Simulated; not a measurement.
Al₂H₂

The calculation's input:

```
crystal:
  periodic: [false, false, false]
  atoms:
    - {symbol: Al, position_ang: [-0.466735, -1.210431, 0.155160]}
    - {symbol: Al, position_ang: [-0.318521, 1.167190, -0.493237]}
    - {symbol: H, position_ang: [0.812384, -0.260576, -0.769839]}
    - {symbol: H, position_ang: [-0.027138, 0.303828, 1.107916]}
basis:
  gaussian: {orbitals: def2-TZVP, initial_orbitals: start.molden}
hamiltonian: {xc: pbe0, dispersion: d4}
output: {orbitals: {seedname: orbitals}}
```

Run with:

```sh
dft run in.yaml --threads 4 --pin off --events-out ev --progress --plain --max-ram 3916MiB
```

Geometry: PBE-D4/def2-TZVP.

Theory: RKS PBE0-D4/def2-TZVP.

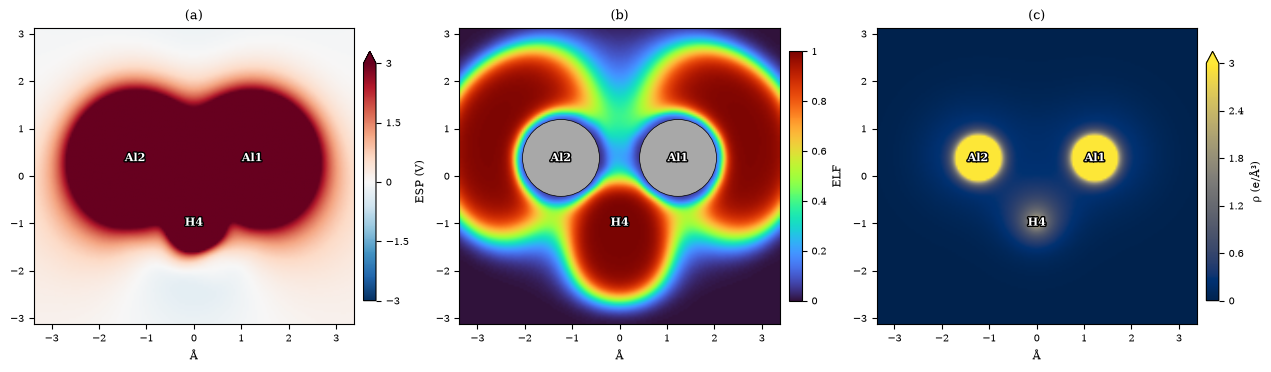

Figure 1. (a) electrostatic potential; (b) electron localisation function; (c) total electron density on the plane of atoms Al1, H4 and Al2. Grey discs cover the atomic cores in the ELF map.

Question: What do the fields say about this system?

Answer:
- Atoms in the plane: Al and H.
- Al–Al (2.47 Å): the density is about 0.22 e/Å³ at the midpoint; the ELF is about 0.20 at the midpoint.
- Al–H (1.84 Å): the density is about 0.34 e/Å³ at the midpoint; the ELF climbs to about 1 towards the hydrogen.
- In this plane, outside the dense part of the molecule, the potential is most negative (−0.3 V) near H4.

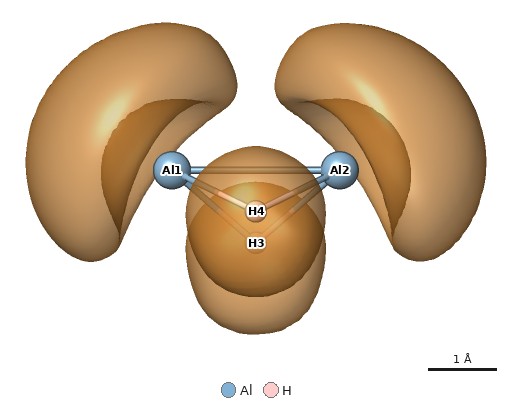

Figure 2. Isosurface of the electron localisation function at 0.75 (orange), seen from one side. Only the valence region is drawn (cores and ρ < 0.01 e/Å³ removed).

Question: Where are the electrons localised?

Answer: At this value the surface marks out two regions around hydrogen nuclei and two lobes on Al, pointing away from the bonds (lone pairs).

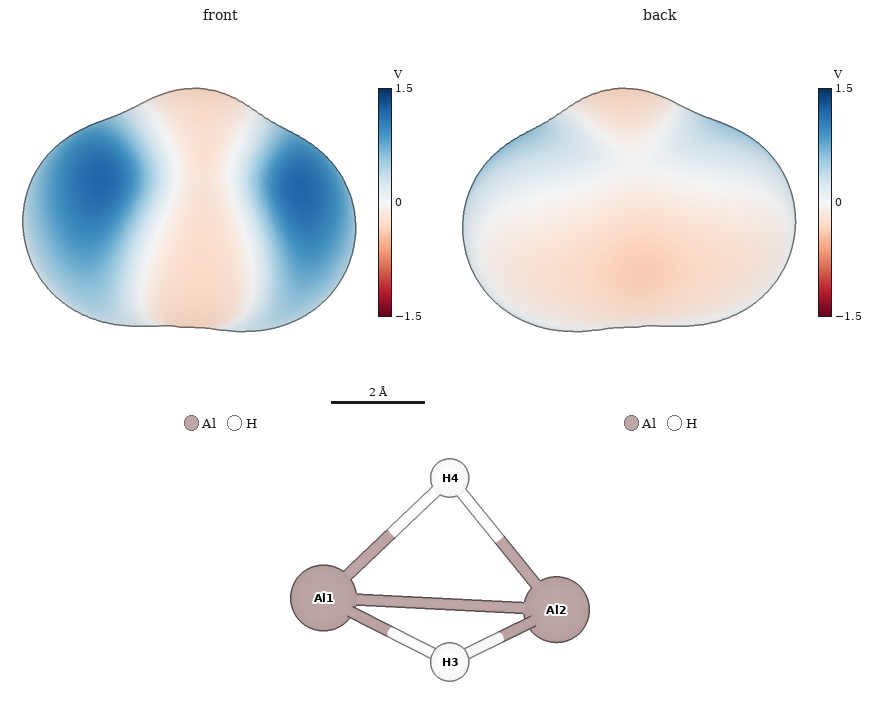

Figure 3. The molecular electrostatic potential painted on the density surface at 0.001 e/bohr³, seen from the front and from behind; red is negative and blue positive. The bare structure is drawn below in the same view.

Question: Which sites attract a positive test charge, and which a negative one?

Answer: A positive charge is drawn to the negative regions and a negative charge to the positive ones. The most negative region (about −0.4 V) lies over H3, the most positive (about +1.2 V) over Al1 and Al2.

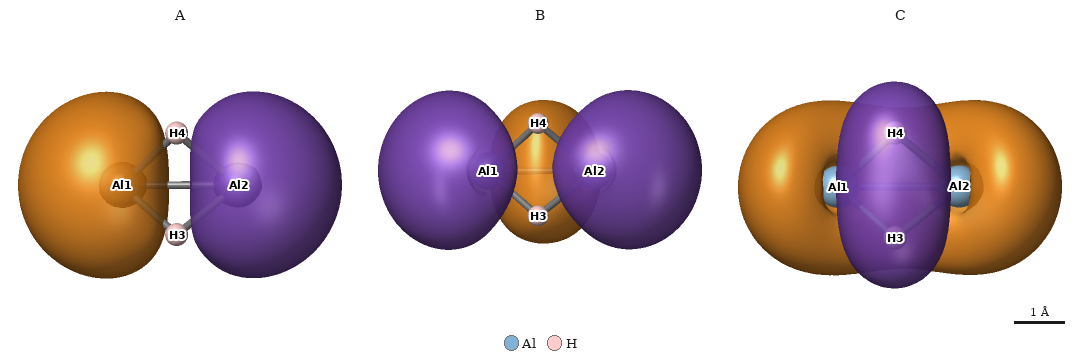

Figure 4. Three frontier orbitals at ±0.06 Å⁻³ᐟ² (orange and purple are the two phases), in no order.

Question: Order the three orbitals by energy and name them.

Answer: A is the HOMO−1 (−7.18 eV). By Hirshfeld shares it lies mainly on Al1 (about 50 %) and Al2 (about 50 %). C is the HOMO (−6.11 eV). It lies mainly on Al1 (about 40 %), Al2 (about 40 %), H3 (about 10 %) and H4 (about 10 %); π-bonding across Al1–Al2. B is the LUMO (−2.96 eV). By Hirshfeld shares it lies mainly on Al1 (about 45 %) and Al2 (about 45 %).

Question: What is the HOMO–LUMO gap?

Answer: 3.15 eV between the orbital energies.

The PBE0-D4/def2-TZVP single point behind this (4 atoms in its input) took 0.6 s (wall time) on 4 threads of Arm Neoverse V1. The host was shared, so the time is rough. The program was a development build.
